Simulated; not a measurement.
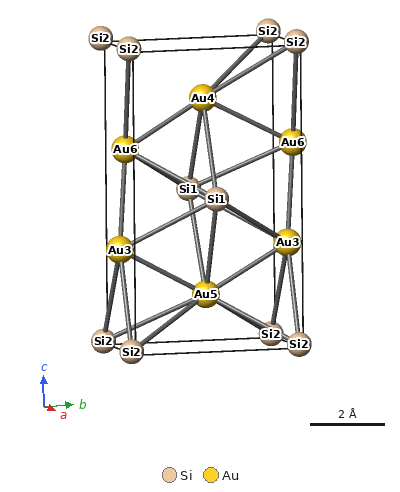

**Figure 1.** The input geometry (ball-and-stick view of the cell of the calculation, seen slightly off an axis; atoms are numbered from 1 in the order of the input).

Run report: Au2Si, geometry relaxation (part 1 of 2)

The run: geometry relaxation of Au2Si (P1, 6 atoms in the cell). Method and program: DFT PBE, scalar-relativistic, plane waves, PAW.

The structure was built on a prototype by a generator; it need not be a known phase. The run did not end well. It belongs to a series of runs on one base structure; here: AlB2 type (P6/mmm, No. 191); cell x2, atoms moved at random (sigma 0.1 Å) and cell strained at random (1.5 %), then relaxed without symmetry. Figures and captions count atoms from 1; the log counts them from 0 in places.

**The input**
```yaml
crystal:
  lattice:
    - [-0.0196674315, -0.0458569415, 2.7679603626]
    - [4.7550508015, 0.0251137941, -0.0342258542]
    - [0.0434983673, 8.2484630318, -0.138220469]
  atoms:
    - { symbol: Si, position: [-0.0077239685, 0.4932011184, 0.503061704] }
    - { symbol: Si, position: [-0.0195158327, -0.0203167838, 1.0115201058] }
    - { symbol: Au, position: [0.5375188107, -0.0106226966, 0.3325993284] }
    - { symbol: Au, position: [0.4755717834, 0.5018374253, 0.8188218082] }
    - { symbol: Au, position: [0.5091517697, 0.5042809185, 0.1722053316] }
    - { symbol: Au, position: [0.5049974373, 0.0316200181, 0.661791722] }
basis:
  ecutwfc: 420
kpoints:
  mp_grid: { grid: [8, 6, 4] }
hamiltonian:
  xc: pbe
scf:
  occupations: { method: gaussian, width: 0.1 }
output:
  forces: true
  stress: true
  eigenvalues: true
relax:
  adjacent_minimum: "off"
  f_tol: 0.015
  max_steps: 120
  cell: { stress_tol: 0.15 }
```

Machine: 1 thread of Arm Neoverse V2, 24 GiB of memory available, shared host.

Launched with:
```bash
dft run input.yaml --threads 1 --pin off --max-ram 2560MiB --backend cpu --events-out ev --progress --plain --runs-dir out
```

**Output**
```
Engine: dft, aarch64-unknown-linux-gnu
Pseudopotentials: kind: paw
Pseudopotential: Si, paw, valence charge 4, recommended cutoff 420 eV (normal), Si.paw
Pseudopotential: Au, paw, valence charge 19, recommended cutoff 420 eV (normal), Au.paw
Functional definition: PBE
  parameter kappa = 0.804
  parameter beta = 0.06672455060314922
  exchange = pbe_x(kappa = kappa, mu = beta*pi^2/3)
  correlation = pbe_c(beta = beta)
Crystal: 6 atoms, lattice volume = 108.526 Å³
Basis set: ecut = 420 eV, 2127 PW (Γ), exchange–correlation on 40×64×120 points (8 copies of the dense FFT grid, shifted against one another)
Bands: 51, of which v1, the nominal top of the filled ones, is band 42 counted from 1 (41 counted from 0)
Symmetry: 1 space group operations
Space group: P1 (ITA 1), of the structure as read, at distance tolerance 4.8e-5 Å
k-points: 100 of 192 (time reversal used)
Non-local potential: Si, projectors of the file, l = 0: 2, l = 1: 2, l = 2: 2
Non-local potential: Au, projectors of the file, l = 0: 3, l = 1: 2, l = 2: 2, l = 3: 1
PAW form: soft (Blöchl's): semilocal exchange-correlation on the pseudo side does not see the compensation charge
PAW one-centre angular grid: Si, 110 points (default); XC on 64 Gauss nodes
PAW one-centre angular grid: Au, 590 points (default); XC on 64 Gauss nodes
Initial density: superposition of atomic densities (neutral atoms: chi_scale 0, normalization atom), corrected by the library's trained network
Initial wavefunctions: pseudopotential atomic-orbital guess
Functional: x = pbe(κ = 0.804, μ = 0.2195149727645171), c = pbe(β = 0.06672455060314922)
SCF iter   1: F=—  HF=-53866.824309 eV  |F-HF|=—  |Δ(HF+E_count)|=         —  Δρ=2.98e-3  dr2=8.62e-3  ethr=1.77e-3  ⟨swp⟩=6.0  Hψ=17950  notcnv=0  defer=27
preconditioner: auto → Kerker (q_TF=auto, 2.614 Å⁻¹)  [metal: Δε(μ)=0.029 eV  Ē_g=8.142 eV  σ=0.100 eV  W_gap=0.16  n_scr=24 (ndim 8)  ℏωp=25.7 eV  f_vac=0.000  D(μ)=2.66/eV (n_scr^D=14)]
SCF iter   2: F=—  HF=-53866.827659 eV  |F-HF|=—  |Δ(HF+E_count)|=   3.35e-3  Δρ=1.85e-3  dr2=4.13e-3  ethr=1.03e-5  ⟨swp⟩=2.0  Hψ=7283  notcnv=0  defer=56
SCF iter   3: F=—  HF=-53866.827325 eV  |F-HF|=—  |Δ(HF+E_count)|=   3.34e-4  Δρ=3.96e-4  dr2=1.72e-4  ethr=4.91e-6  ⟨swp⟩=2.1  Hψ=7417  notcnv=0  defer=56
SCF iter   4: F=—  HF=-53866.827286 eV  |F-HF|=—  |Δ(HF+E_count)|=   3.90e-5  Δρ=1.65e-4  dr2=1.95e-5  ethr=2.05e-7  ⟨swp⟩=2.8  Hψ=9804  notcnv=0  defer=56
SCF iter   5: F=—  HF=-53866.827254 eV  |F-HF|=—  |Δ(HF+E_count)|=   3.23e-5  Δρ=3.12e-5  dr2=1.66e-6  ethr=2.32e-8  ⟨swp⟩=2.0  Hψ=7428  notcnv=0  defer=56
SCF iter   6: F=—  HF=-53866.827254 eV  |F-HF|=—  |Δ(HF+E_count)|=   1.23e-7  Δρ=1.08e-5  dr2=2.17e-7  ethr=1.98e-9  ⟨swp⟩=2.0  Hψ=6351  notcnv=0  defer=56
SCF iter   7: F=-53866.827254 eV  HF=-53866.827254 eV  |F-HF|=4.76e-8  |Δ(HF+E_count)|=   1.53e-8  Δρ=4.81e-6  dr2=5.74e-8  ethr=1.19e-10  ⟨swp⟩=8.6  Hψ=19678  notcnv=0
SCF 1 converged in 7 iterations: F = -53866.827254 eV  dr2 = 5.74e-8
  greatest PAW one-centre occupation: 1.000 electrons in one spin orbital (limit 2), on the Au atom at site 4 (counted from 0), in its partial waves of l = 0
relax step   1: F+E_penalty+E_count = -53866.82725373 eV  Δ(F+E_penalty+E_count) = +0.000e0 eV  max|allowed force component| = 1.111e0 eV/Å  Δτ_max = 0.0000 Å  P = +1.817 GPa  Ω = 108.526 Å³  (7 SCF iters, dr2 threshold 1.00e-7 eV, accepted)
Crystal: 6 atoms, lattice volume = 109.710 Å³
Basis set: ecut = 420 eV, 2149 PW (Γ), exchange–correlation on 40×64×120 points (8 copies of the dense FFT grid, shifted against one another)
Initial density: handed on by an earlier stage of this run
Initial wavefunctions: those handed on with the density
iter 1 solved again at ethr=2.17e-4 eV; its pass at ethr=3.10e-3 eV (dr2=1.82e-1 eV) is discarded
SCF iter   1: F=—  HF=-53866.966267 eV  |F-HF|=—  |Δ(HF+E_count)|=         —  Δρ=1.30e-2  dr2=1.81e-1  ethr=2.17e-4  ⟨swp⟩=1.5  Hψ=22120  notcnv=0
preconditioner: auto → Kerker (q_TF=auto, 2.610 Å⁻¹)  [metal: Δε(μ)=0.012 eV  Ē_g=8.111 eV  σ=0.100 eV  W_gap=0.07  n_scr=26 (ndim 8)  ℏωp=25.6 eV  f_vac=0.000  D(μ)=2.07/eV (n_scr^D=10)]
SCF iter   2: F=—  HF=-53866.944335 eV  |F-HF|=—  |Δ(HF+E_count)|=   2.19e-2  Δρ=7.27e-3  dr2=6.51e-2  ethr=2.15e-4  ⟨swp⟩=1.0  Hψ=5100  notcnv=0
SCF iter   3: F=—  HF=-53866.933846 eV  |F-HF|=—  |Δ(HF+E_count)|=   1.05e-2  Δρ=6.89e-4  dr2=1.11e-3  ethr=7.75e-5  ⟨swp⟩=2.2  Hψ=7499  notcnv=0
SCF iter   4: F=—  HF=-53866.933748 eV  |F-HF|=—  |Δ(HF+E_count)|=   9.74e-5  Δρ=3.01e-4  dr2=2.79e-4  ethr=1.32e-6  ⟨swp⟩=2.1  Hψ=7670  notcnv=0
SCF iter   5: F=—  HF=-53866.933690 eV  |F-HF|=—  |Δ(HF+E_count)|=   5.87e-5  Δρ=1.00e-4  dr2=4.63e-5  ethr=3.32e-7  ⟨swp⟩=2.5  Hψ=7934  notcnv=0
SCF iter   6: F=—  HF=-53866.933684 eV  |F-HF|=—  |Δ(HF+E_count)|=   5.29e-6  Δρ=3.60e-5  dr2=2.16e-6  ethr=5.51e-8  ⟨swp⟩=2.7  Hψ=7213  notcnv=0
SCF iter   7: F=-53866.933684 eV  HF=-53866.933684 eV  |F-HF|=4.90e-8  |Δ(HF+E_count)|=   2.49e-7  Δρ=8.91e-6  dr2=1.21e-7  ethr=7.14e-10  ⟨swp⟩=6.4  Hψ=20486  notcnv=0
SCF 2 converged in 7 iterations: F = -53866.933684 eV  dr2 = 1.21e-7
  greatest PAW one-centre occupation: 1.000 electrons in one spin orbital (limit 2), on the Au atom at site 2 (counted from 0), in its partial waves of l = 0
relax step   2: F+E_penalty+E_count = -53866.93368412 eV  Δ(F+E_penalty+E_count) = -1.064e-1 eV  max|allowed force component| = 1.218e0 eV/Å  Δτ_max = 0.1970 Å  P = +0.357 GPa  Ω = 109.710 Å³  energy of the carried Pulay correction = -3.380e-4 eV  (7 SCF iters, dr2 threshold 6.00e-7 eV, accepted)
[... from here on the SCF iterations and repeated set-up lines of each step are left out, up to the last step ...]
SCF 3 converged in 7 iterations: F = -53867.240287 eV  dr2 = 4.91e-7
relax step   3: F+E_penalty+E_count = -53867.24028653 eV  Δ(F+E_penalty+E_count) = -3.066e-1 eV  max|allowed force component| = 4.293e-1 eV/Å  Δτ_max = 0.2000 Å  P = +0.045 GPa  Ω = 109.309 Å³  energy of the carried Pulay correction = -2.239e-4 eV  (7 SCF iters, dr2 threshold 6.00e-7 eV, accepted)
SCF 4 converged in 7 iterations: F = -53867.500538 eV  dr2 = 4.33e-7
relax step   4: F+E_penalty+E_count = -53867.50053821 eV  Δ(F+E_penalty+E_count) = -2.603e-1 eV  max|allowed force component| = 2.418e-1 eV/Å  Δτ_max = 0.1955 Å  P = +0.590 GPa  Ω = 108.635 Å³  energy of the carried Pulay correction = -3.119e-5 eV  (7 SCF iters, dr2 threshold 6.00e-7 eV, accepted)
SCF 5 converged in 7 iterations: F = -53867.730731 eV  dr2 = 5.67e-7
relax step   5: F+E_penalty+E_count = -53867.73073140 eV  Δ(F+E_penalty+E_count) = -2.302e-1 eV  max|allowed force component| = 3.798e-1 eV/Å  Δτ_max = 0.2000 Å  P = +1.073 GPa  Ω = 107.970 Å³  energy of the carried Pulay correction = +1.598e-4 eV  (7 SCF iters, dr2 threshold 6.00e-7 eV, accepted)
SCF 6 converged in 7 iterations: F = -53867.921577 eV  dr2 = 4.81e-7
relax step   6: F+E_penalty+E_count = -53867.92157660 eV  Δ(F+E_penalty+E_count) = -1.908e-1 eV  max|allowed force component| = 2.893e-1 eV/Å  Δτ_max = 0.1962 Å  P = +1.197 GPa  Ω = 107.774 Å³  energy of the carried Pulay correction = +2.166e-4 eV  (7 SCF iters, dr2 threshold 6.00e-7 eV, accepted)
SCF 7 converged in 8 iterations: F = -53868.130976 eV  dr2 = 1.19e-7
relax step   7: F+E_penalty+E_count = -53868.13097600 eV  Δ(F+E_penalty+E_count) = -2.094e-1 eV  max|allowed force component| = 3.338e-1 eV/Å  Δτ_max = 0.2000 Å  P = +0.491 GPa  Ω = 107.666 Å³  energy of the carried Pulay correction = +2.477e-4 eV  (8 SCF iters, dr2 threshold 6.00e-7 eV, accepted)
SCF 8 converged in 8 iterations: F = -53868.313726 eV  dr2 = 8.80e-8
relax step   8: F+E_penalty+E_count = -53868.31372570 eV  Δ(F+E_penalty+E_count) = -1.827e-1 eV  max|allowed force component| = 3.088e-1 eV/Å  Δτ_max = 0.1946 Å  P = +0.259 GPa  Ω = 107.313 Å³  energy of the carried Pulay correction = +3.501e-4 eV  (8 SCF iters, dr2 threshold 6.00e-7 eV, accepted)
SCF 9 converged in 7 iterations: F = -53868.451490 eV  dr2 = 5.34e-7
relax step   9: F+E_penalty+E_count = -53868.45148970 eV  Δ(F+E_penalty+E_count) = -1.378e-1 eV  max|allowed force component| = 3.056e-1 eV/Å  Δτ_max = 0.1951 Å  P = +1.215 GPa  Ω = 106.832 Å³  energy of the carried Pulay correction = +4.901e-4 eV  (7 SCF iters, dr2 threshold 6.00e-7 eV, accepted)
SCF 10 converged in 8 iterations: F = -53868.655229 eV  dr2 = 1.12e-7
relax step  10: F+E_penalty+E_count = -53868.65522854 eV  Δ(F+E_penalty+E_count) = -2.037e-1 eV  max|allowed force component| = 2.248e-1 eV/Å  Δτ_max = 0.1253 Å  P = -0.021 GPa  Ω = 109.089 Å³  energy of the carried Pulay correction = -1.612e-4 eV  (8 SCF iters, dr2 threshold 6.00e-7 eV, accepted)
SCF 11 converged in 8 iterations: F = -53868.799862 eV  dr2 = 9.66e-8
relax step  11: F+E_penalty+E_count = -53868.79986238 eV  Δ(F+E_penalty+E_count) = -1.446e-1 eV  max|allowed force component| = 1.223e-1 eV/Å  Δτ_max = 0.0916 Å  P = +1.053 GPa  Ω = 110.042 Å³  energy of the carried Pulay correction = -4.321e-4 eV  (8 SCF iters, dr2 threshold 6.00e-7 eV, accepted)
SCF 12 converged in 8 iterations: F = -53868.724651 eV  dr2 = 1.89e-7
relax step  12: F+E_penalty+E_count = -53868.72465086 eV  Δ(F+E_penalty+E_count) = +7.521e-2 eV  max|allowed force component| = 7.405e-1 eV/Å  Δτ_max = 0.1422 Å  P = -0.222 GPa  Ω = 113.036 Å³  energy of the carried Pulay correction = -1.268e-3 eV  (8 SCF iters, dr2 threshold 6.00e-7 eV, rejected (line search))
SCF 13 converged in 11 iterations: F = -53868.828495 eV  dr2 = 1.96e-10
relax step  13: F+E_penalty+E_count = -53868.82849539 eV  Δ(F+E_penalty+E_count) = -2.863e-2 eV  max|allowed force component| = 3.205e-2 eV/Å  Δτ_max = 0.0304 Å  P = +0.032 GPa  Ω = 111.754 Å³  energy of the carried Pulay correction = -9.127e-4 eV  (11 SCF iters, accepted)
SCF 14 converged in 6 iterations: F = -53868.830961 eV  dr2 = 2.41e-7
relax step  14: F+E_penalty+E_count = -53868.83096107 eV  Δ(F+E_penalty+E_count) = -2.466e-3 eV  max|allowed force component| = 2.262e-2 eV/Å  Δτ_max = 0.0237 Å  P = +0.048 GPa  Ω = 111.991 Å³  energy of the carried Pulay correction = -9.788e-4 eV  (6 SCF iters, dr2 threshold 6.00e-7 eV, accepted)
SCF 15 converged in 6 iterations: F = -53868.831948 eV  dr2 = 4.24e-8
relax step  15: F+E_penalty+E_count = -53868.83194811 eV  Δ(F+E_penalty+E_count) = -9.870e-4 eV  max|allowed force component| = 6.301e-3 eV/Å  Δτ_max = 0.0169 Å  P = -0.033 GPa  Ω = 112.060 Å³  energy of the carried Pulay correction = -9.980e-4 eV  (6 SCF iters, dr2 threshold 6.75e-8 eV, accepted)
SCF 16 converged in 9 iterations: F = -53868.832155 eV  dr2 = 7.61e-11
relax step  16: F+E_penalty+E_count = -53868.83215494 eV  Δ(F+E_penalty+E_count) = -2.068e-4 eV  max|allowed force component| = 7.109e-3 eV/Å  Δτ_max = 0.0095 Å  P = +0.015 GPa  Ω = 111.952 Å³  energy of the carried Pulay correction = -9.679e-4 eV  (9 SCF iters, accepted)
SCF 17 converged in 7 iterations: F = -53868.921910 eV  dr2 = 4.64e-10
relax step  17: F+E_penalty+E_count = -53868.92191022 eV  Δ(F+E_penalty+E_count) = -8.976e-2 eV  max|allowed force component| = 6.182e-3 eV/Å  Δτ_max = 0.0000 Å  P = +1.275 GPa  Ω = 111.952 Å³  stress off target by 3.55e0 GPa  SCF on the basis re-selected at this cell (its energy is not comparable with the rows above)  (7 SCF iters)
SCF 18 converged in 7 iterations: F = -53868.980015 eV  dr2 = 2.92e-7
relax step  18: F+E_penalty+E_count = -53868.98001481 eV  Δ(F+E_penalty+E_count) = -5.810e-2 eV  max|allowed force component| = 1.468e-1 eV/Å  Δτ_max = 0.0413 Å  P = +0.260 GPa  Ω = 114.685 Å³  energy of the carried Pulay correction = -7.866e-4 eV  (7 SCF iters, dr2 threshold 6.00e-7 eV, accepted)
SCF 19 converged in 7 iterations: F = -53869.010790 eV  dr2 = 5.20e-7
relax step  19: F+E_penalty+E_count = -53869.01078972 eV  Δ(F+E_penalty+E_count) = -3.077e-2 eV  max|allowed force component| = 2.273e-1 eV/Å  Δτ_max = 0.0864 Å  P = +1.431 GPa  Ω = 115.876 Å³  energy of the carried Pulay correction = -1.086e-3 eV  (7 SCF iters, dr2 threshold 6.00e-7 eV, accepted)
Crystal: 6 atoms, lattice volume = 117.960 Å³
Basis set: ecut = 420 eV, 2303 PW (Γ), exchange–correlation on 48×64×100 points (8 copies of the dense FFT grid, shifted against one another)
iter 1 solved again at ethr=4.68e-5 eV; its pass at ethr=3.10e-3 eV (dr2=3.93e-2 eV) is discarded
SCF iter   1: F=—  HF=-53869.060313 eV  |F-HF|=—  |Δ(HF+E_count)|=         —  Δρ=6.07e-3  dr2=3.86e-2  ethr=4.68e-5  ⟨swp⟩=2.2  Hψ=24130  notcnv=0
preconditioner: auto → Kerker (q_TF=auto, 2.578 Å⁻¹)  [metal: Δε(μ)=0.042 eV  Ē_g=8.911 eV  σ=0.100 eV  W_gap=0.23  n_scr=34 (ndim 8)  ℏωp=24.7 eV  f_vac=0.010  D(μ)=1.40/eV (n_scr^D=4)]
SCF iter   2: F=—  HF=-53869.052251 eV  |F-HF|=—  |Δ(HF+E_count)|=   8.06e-3  Δρ=3.47e-3  dr2=1.32e-2  ethr=4.60e-5  ⟨swp⟩=1.0  Hψ=5100  notcnv=0
SCF iter   3: F=—  HF=-53869.048637 eV  |F-HF|=—  |Δ(HF+E_count)|=   3.61e-3  Δρ=3.91e-4  dr2=2.79e-4  ethr=1.57e-5  ⟨swp⟩=2.3  Hψ=7596  notcnv=0
SCF iter   4: F=—  HF=-53869.048678 eV  |F-HF|=—  |Δ(HF+E_count)|=   4.12e-5  Δρ=1.66e-4  dr2=8.07e-5  ethr=3.32e-7  ⟨swp⟩=2.5  Hψ=8687  notcnv=0
SCF iter   5: F=—  HF=-53869.048677 eV  |F-HF|=—  |Δ(HF+E_count)|=   1.06e-6  Δρ=6.44e-5  dr2=1.94e-5  ethr=9.60e-8  ⟨swp⟩=2.5  Hψ=7771  notcnv=0
SCF iter   6: F=—  HF=-53869.048676 eV  |F-HF|=—  |Δ(HF+E_count)|=   1.47e-6  Δρ=3.22e-5  dr2=2.49e-6  ethr=2.30e-8  ⟨swp⟩=2.9  Hψ=7533  notcnv=0
SCF iter   7: F=-53869.048675 eV  HF=-53869.048675 eV  |F-HF|=1.61e-7  |Δ(HF+E_count)|=   3.02e-7  Δρ=1.26e-5  dr2=3.85e-7  ethr=7.14e-10  ⟨swp⟩=6.0  Hψ=20058  notcnv=0
SCF 20 converged in 7 iterations: F = -53869.048675 eV  dr2 = 3.85e-7
relax step  20: F+E_penalty+E_count = -53869.04867525 eV  Δ(F+E_penalty+E_count) = -3.789e-2 eV  max|allowed force component| = 1.336e-1 eV/Å  Δτ_max = 0.0429 Å  P = +0.609 GPa  Ω = 117.960 Å³  energy of the carried Pulay correction = -1.813e-3 eV  (7 SCF iters, dr2 threshold 6.00e-7 eV, accepted)
Crystal: 6 atoms, lattice volume = 119.152 Å³
Basis set: ecut = 420 eV, 2337 PW (Γ), exchange–correlation on 48×64×100 points (8 copies of the dense FFT grid, shifted against one another)
iter 1 solved again at ethr=1.76e-4 eV; its pass at ethr=3.10e-3 eV (dr2=1.48e-1 eV) is discarded
SCF iter   1: F=—  HF=-53869.133701 eV  |F-HF|=—  |Δ(HF+E_count)|=         —  Δρ=1.18e-2  dr2=1.47e-1  ethr=1.76e-4  ⟨swp⟩=1.6  Hψ=26993  notcnv=0
```

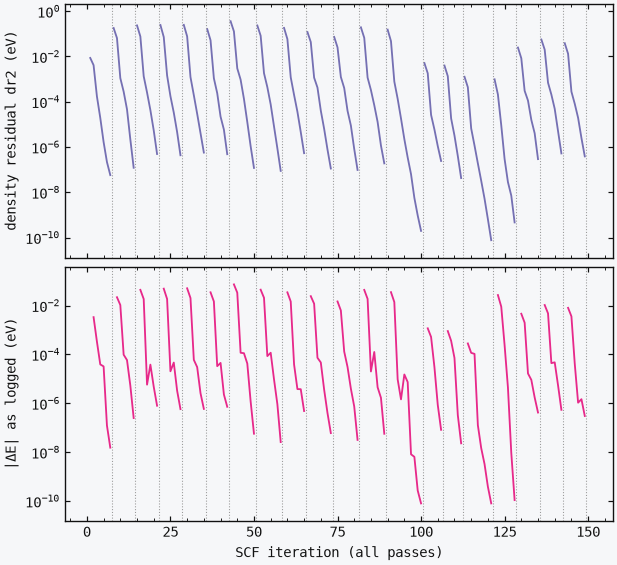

**Figure 2.** Convergence of the self-consistent field: density residual dr2 and size of the energy change against the SCF iteration. Dotted lines part the SCF passes that the log prints in full.

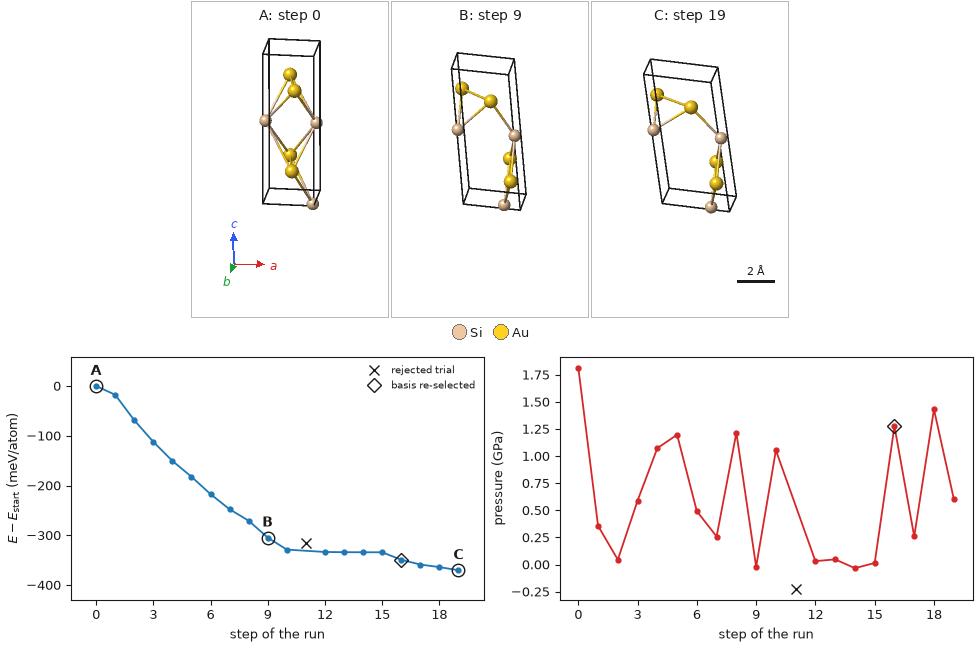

**Figure 3.** Frames of the relaxation (ball-and-stick view of the cell of the calculation, seen at an oblique angle) above the curves, on which the letters mark them (the first geometry is step 0 here and step 1 in the log).

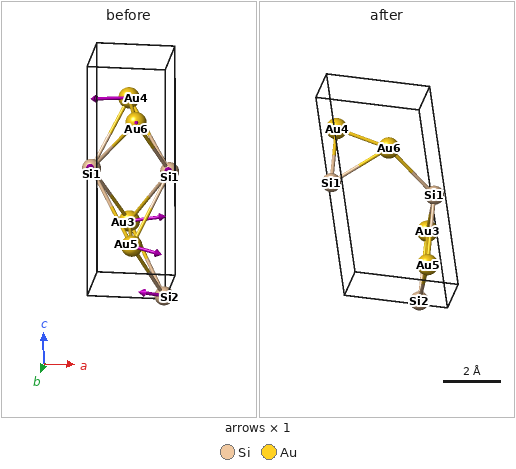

**Figure 4.** Before (left) and after (right) the relaxation, at one scale (ball-and-stick view of the cell of the calculation, seen at an oblique angle). The pink arrows give the displacements (without the part carried along by the change of the cell), at true length. The run was cut off at its time limit before the relaxation converged, so the last structure is only a point on the way. After 18 geometry steps the energy has fallen by 370 meV per atom. Largest force component: 1.1 eV/Å at the start, 0.13 eV/Å at the end. The pressure goes from 1.82 to 0.61 GPa. The line search rejected the trial step at point 11 (counted from 0) and went back. 1 further SCF at an unchanged geometry re-selected the plane-wave basis for the new cell. The atom that moves furthest relative to the cell is Au4 (1.63 Å). Largest moves by element: Au 1.63 Å, Si 1.01 Å. The volume changes by +8.7 %, with a 2.768 → 3.677 Å (+32.8 %), b 4.755 → 4.616 Å (−2.9 %), c 8.250 → 7.183 Å (−12.9 %), α 89.4° → 89.6°, β 91.9° → 104.6°, γ 90.8° → 91.5°. Among the contacts that change: Si2–Au5 2.985 → 4.492 Å, Si1–Au4 3.014 → 4.508 Å, Si2–Au3 3.021 → 4.455 Å, Si1–Au5 3.123 → 4.486 Å. New bonds form: Si2–Au4 (3.14 → 2.45 Å), Si2–Au5 (3.16 → 2.45 Å). Bonds break: Au3–Au3 (2.77 → 3.68 Å), Au4–Au4 (2.77 → 3.68 Å), Au5–Au5 (2.77 → 3.68 Å), Au6–Au6 (2.77 → 3.68 Å). Among the angles that change: Si2–Au4–Au6 150.9° → 89.8°, Si1–Au6–Au4 149.1° → 91.3°, Au3–Si1–Au6 175.5° → 123.8°. The space group stays P1 (No. 1). (Atoms are counted from 1 in the order of the input.)

The PBE cell relaxation behind this (6 atoms in its input) was stopped at its time limit after 20 min of wall time on one thread of Arm Neoverse V2. The machine was shared, so the time is rough. The program was a development build.
